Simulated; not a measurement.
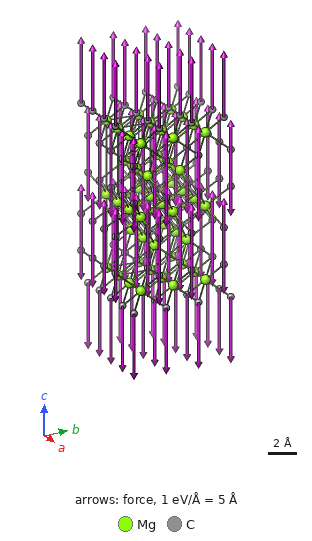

Starting geometry of solid MgC (a generated structure, set up in P6_3/mmc) (coarse preliminary run) with the computed forces as purple arrows. A ball-and-stick model of the cell of the calculation, repeated 3 × 2 × 1 with one cell outlined, seen slightly off an axis.

Level of theory: DFT PBE, scalar-relativistic, plane waves, PAW.

Input file:
```yaml
crystal:
  lattice:
    - [3.24676295, 0.0, 0.0]
    - [-1.62338148, 2.8117792, 0.0]
    - [0.0, 0.0, 10.69866593]
  atoms:
    - { symbol: Mg, position: [0.0, 0.0, 0.0] }
    - { symbol: Mg, position: [0.33333333, 0.66666667, 0.25] }
    - { symbol: Mg, position: [0.0, 0.0, 0.5] }
    - { symbol: Mg, position: [0.66666667, 0.33333333, 0.75] }
    - { symbol: C, position: [0.66666667, 0.33333333, 0.125] }
    - { symbol: C, position: [0.66666667, 0.33333333, 0.375] }
    - { symbol: C, position: [0.33333333, 0.66666667, 0.625] }
    - { symbol: C, position: [0.33333333, 0.66666667, 0.875] }
basis:
  ecutwfc: 420
kpoints:
  mp_grid: { grid: [6, 6, 2] }
hamiltonian:
  xc: pbe
scf:
  occupations: { method: gaussian, width: 0.1 }
  lower_state_search: "off"
output:
  forces: true
  stress: true
  eigenvalues: true
relax:
  adjacent_minimum: "off"
  f_tol: 0.04
  max_steps: 70
  cell: { stress_tol: 0.4 }
```

Run as
```bash
dft run input.yaml --threads 1 --pin off --max-ram 2048MiB --backend cpu --events-out ev --progress --plain --runs-dir out
```

### What follows when this structure is relaxed?

It isn't relaxed: the largest force vector, on C atoms, is 0.97 eV/Å. The atoms end up moving mostly along the starting forces (cosine between the two patterns 1.00). The largest moves relative to the cell, 0.42 Å, are those of C5, C6, C7 and C8. C5 goes along +c. Mg stays in place. The volume changes by +1.1 %, with a = b 3.247 → 3.550 Å (+9.3 %), c 10.699 → 9.052 Å (−15.4 %). Some distances before and after: C5–C6 2.675 → 1.424 Å, Mg1–C5 2.303 → 2.570 Å, Mg2–C5 2.303 → 2.170 Å. New near contacts form: C5–C6 (2.67 → 1.42 Å), C7–C8 (2.67 → 1.42 Å). Among the angles between lasting bonds that change: Mg2–C6–Mg2 89.7° → 109.8°, C7–Mg4–C7 89.7° → 109.8°, Mg2–C6–Mg3 180.0° → 162.0°. The space group stays P6_3/mmc (No. 194). After 9 accepted moves (11 points after the start) the energy has fallen by 6.483 eV per cell of the calculation. Largest force component: 0.97 eV/Å at the start, 0.00035 eV/Å at the end. Pressure: −0.74 GPa at the start and 0.04 GPa at the end. At 2 points the geometry stayed and the basis and grid were re-selected for the new cell (energy shift of 33.2 meV per cell of the calculation at most each time).

Timing: the PBE cell relaxation behind this (8 atoms in its input) took 26 s (wall time) on one thread of Intel Xeon Platinum 8559C (Emerald Rapids), with a peak memory of 0.42 GiB. The host was shared, so the time is rough. The program was a development build.
